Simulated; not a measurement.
# Run report: W, single-point calculation

W (Im-3m, 1 atom in the cell), computed with DFT LDA, scalar-relativistic, plane waves, PAW, no spin polarisation.

It belongs to a series of runs on one base structure; here: volume 15.416 Å³/atom. Figures and captions count atoms from 1; the log counts them from 0 in places.

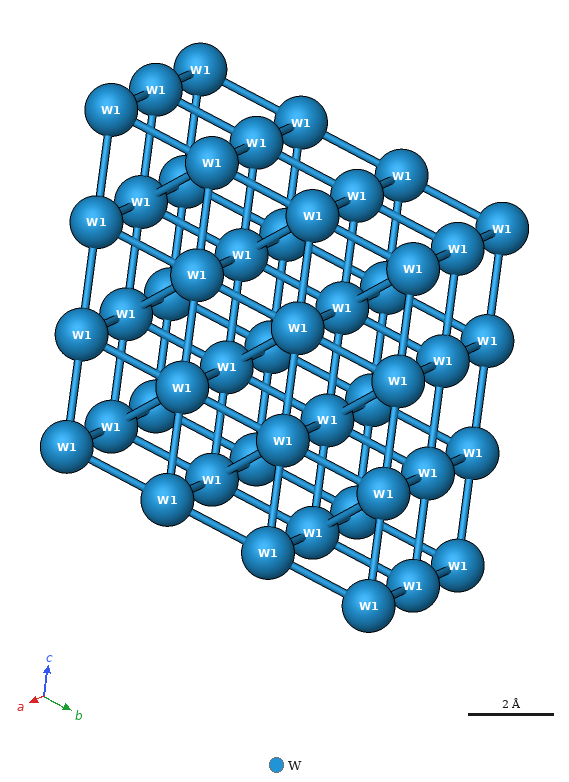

**Figure 1.** The structure as given in the input (ball-and-stick view of the cell of the calculation, repeated 2 × 3 × 3, seen slightly off an axis; atoms are numbered from 1 in the order of the input).

Input file
```yaml
crystal:
  lattice:
    - [-1.5678398631, 1.5678398631, 1.5678398631]
    - [1.5678398631, -1.5678398631, 1.5678398631]
    - [1.5678398631, 1.5678398631, -1.5678398631]
  atoms:
    - { symbol: W, position: [0.0, 0.0, 0.0] }
basis:
  ecutwfc: 600
  ecutrho_ratio: 5
kpoints:
  mp_grid: { grid: [18, 18, 18] }
hamiltonian:
  xc: lda
scf:
  occupations: { method: gaussian, width: 0.05 }
output:
  forces: true
  stress: true
  eigenvalues: true
```

The program's output
```
Engine: dft, x86_64-unknown-linux-gnu
Pseudopotentials: kind: paw
Pseudopotential: W, paw, valence charge 14, recommended cutoff 420 eV (normal), W.paw
Functional definition: SPW92
  exchange = slater_x
  correlation = pw_c
Crystal: 1 atoms, lattice volume = 15.416 Å³
Basis set: ecut = 600 eV, 531 PW (Γ)
Bands: 11, of which v1, the nominal top of the filled ones, is band 7 counted from 1 (6 counted from 0)
Symmetry: 48 space group operations
Space group: Im-3m (ITA 229), of the structure as read, at distance tolerance 2.5e-5 Å
k-points: 195 of 5832
Non-local potential: W, projectors of the file, l = 0: 3, l = 1: 2, l = 2: 2, l = 3: 1
PAW form: soft (Blöchl's): semilocal exchange-correlation on the pseudo side does not see the compensation charge
PAW frozen core: W, regenerated for the run's functional, and the local potential with it (the file was generated under x = pbe(κ = 0.804, μ = 0.2195149727645171), c = pbe(β = 0.06672455060314922))
PAW one-centre angular grid: W, 590 points (default); XC on 64 Gauss nodes
Initial density: superposition of atomic densities (neutral atoms: chi_scale 0, normalization atom), corrected by the library's trained network
Initial wavefunctions: pseudopotential atomic-orbital guess
Functional: x = slater, c = lda
SCF iter   1: F=—  HF=-10129.842829 eV  |F-HF|=—  |Δ(HF+E_count)|=         —  Δρ=4.68e-3  dr2=2.25e-3  ethr=1.77e-3  ⟨swp⟩=5.2  Hψ=12085  notcnv=0
preconditioner: auto → none  [metal: Δε(μ)=0.025 eV  Ē_g=9.277 eV  σ=0.050 eV  W_gap=0.27  n_scr=0 (ndim 8)  ℏωp=23.2 eV  f_vac=0.000  D(μ)=0.75/eV (n_scr^D=12)]
SCF iter   2: F=—  HF=-10129.841982 eV  |F-HF|=—  |Δ(HF+E_count)|=   8.47e-4  Δρ=2.00e-3  dr2=2.18e-4  ethr=1.61e-5  ⟨swp⟩=1.8  Hψ=4001  notcnv=0  defer=1
SCF iter   3: F=—  HF=-10129.841996 eV  |F-HF|=—  |Δ(HF+E_count)|=   1.47e-5  Δρ=5.20e-4  dr2=9.81e-6  ethr=1.56e-6  ⟨swp⟩=2.1  Hψ=2592  notcnv=0  defer=1
SCF iter   4: F=—  HF=-10129.841999 eV  |F-HF|=—  |Δ(HF+E_count)|=   2.50e-6  Δρ=4.03e-5  dr2=1.89e-7  ethr=7.01e-8  ⟨swp⟩=2.0  Hψ=3051  notcnv=0  defer=1
iter 5 did not close the SCF: its close was put off for the readings that it lacked (scf_convergence_deferred on its scf_iter line)
SCF iter   5: F=-10129.841999 eV  HF=-10129.841999 eV  |F-HF|=5.64e-11  |Δ(HF+E_count)|=   9.29e-8  Δρ=3.91e-6  dr2=3.85e-10  ethr=1.35e-9  ⟨swp⟩=2.0  Hψ=3219  notcnv=0  defer=1
SCF iter   6: F=-10129.841999 eV  HF=-10129.841999 eV  |F-HF|=5.46e-12  |Δ(HF+E_count)|=  1.26e-10  Δρ=2.66e-7  dr2=4.24e-12  ethr=2.75e-12  ⟨swp⟩=1.7  Hψ=6621  notcnv=0
SCF 1 converged in 6 iterations: F = -10129.841999 eV  dr2 = 4.24e-12
  greatest PAW one-centre occupation: 1.000 electrons in one spin orbital (limit 2), on the W atom at site 0 (counted from 0), in its partial waves of l = 0
```

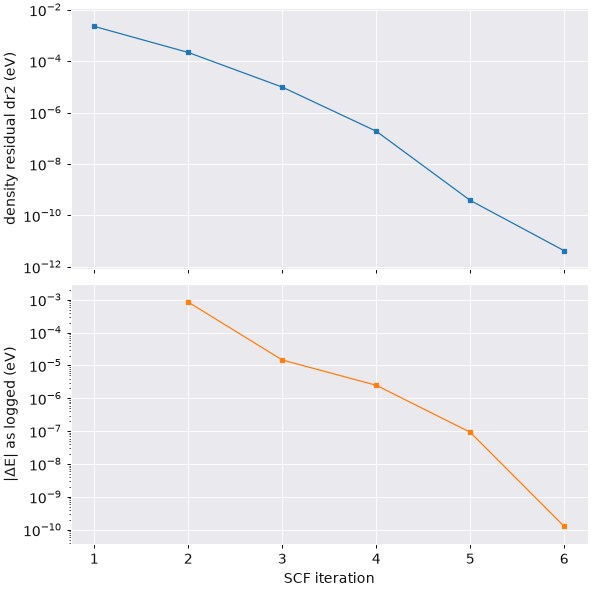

**Figure 2.** Convergence of the self-consistent field: density residual dr2 and size of the energy change against the SCF iteration. The residual falls at every step.

```
SCF converged after 6 iterations
Free energy (F): -10129.841999 eV
Harris-Foulkes:  -10129.841999 eV  (|F-HF|=5.46e-12)
Internal energy: -10129.841082 eV  (E = F + TS)
E sigma→0 (E₀):  -10129.841540 eV
Entropy (-TS):   -0.000917 eV (-0.917 meV/atom)
Fermi energy:    22.965314 eV
--- Per-component energies (eV) ---
  E_band       = -76.409001
  E_kinetic    = 452.056861
  E_local      = -585.878496  (includes V_loc(G=0)·N_el)
  E_nonlocal   = 6.319557
  E_hartree    = 210.537995
  E_xc         = -265.659717
  E_vxc        = -239.727126  (∫ρ·V_xc dr)
  E_paw        = -8309.718430  (= ΣΔE_a)
  E_vpaw       = -130.255729  (= ΣTr[D̂ρ^β])
  E_aug_tail   = -0.000008  (compensation charges beyond the density's cutoff)
  E_ewald      = -1637.781998
  E_core_change = 0.283153  (= ΣΔE_core)
  E_smearing   = -0.000917  (= −TS)
  E_closure    = 0.000000  (closes the sum)
  Σ components = -10129.841999   (vs F -10129.841999, Δ=0.00e0)
--- Forces (eV/Å), atoms counted from 1 ---
  atom   1  W      0.00000000    -0.00000000     0.00000000
  max |Σ_I F_I| component: 2.37e-30 eV/Å
--- Stress (GPa, compression-positive) ---
        0.100409       0.000000       0.000000
       -0.000000       0.100409      -0.000000
       -0.000000      -0.000000       0.100409
  P = ⅓ Tr σ = 0.1004 GPa (1.004 kbar)
--- Band table (eV; the first three rows and the last of 195) ---
  k-point 0: bands = ["-51.0892", "-14.6243", "-14.6243", "-14.6243", "13.2424", "21.6693", "21.6693", "21.6693", "25.2271", "25.2271", "37.6574"]
  k-point 1: bands = ["-51.0846", "-14.6709", "-14.6387", "-14.6245", "13.3982", "21.5750", "21.6500", "21.8201", "25.0738", "25.2286", "37.7907"]
  k-point 2: bands = ["-51.0714", "-14.8037", "-14.6800", "-14.6253", "13.8472", "21.3146", "21.5639", "22.2673", "24.7471", "25.2405", "38.1284"]
  k-point 194: bands = ["-50.8222", "-15.6145", "-15.6145", "-15.6145", "16.9142", "16.9142", "28.3217", "28.3217", "28.3217", "31.5342", "31.5342"]
```

Summary

| quantity | value |
| --- | --- |
| outcome | converged |
| space group (tolerance 0.01 Å) | Im-3m (229) |
| electrons treated | 14 |
| free energy | −10129.8420 eV |
| Fermi energy | 22.965 eV |
| pressure | 0.10 GPa |
| largest force (length of the vector) | under 0.001 eV/Å |
| hardware | 4 threads of an x86-64 CPU, shared host |
| wall time | 1.6 s (CPU time 4.2 s) |
| peak memory | 0.41 GiB |

Remarks

Spin–orbit coupling is left out, which matters for W.
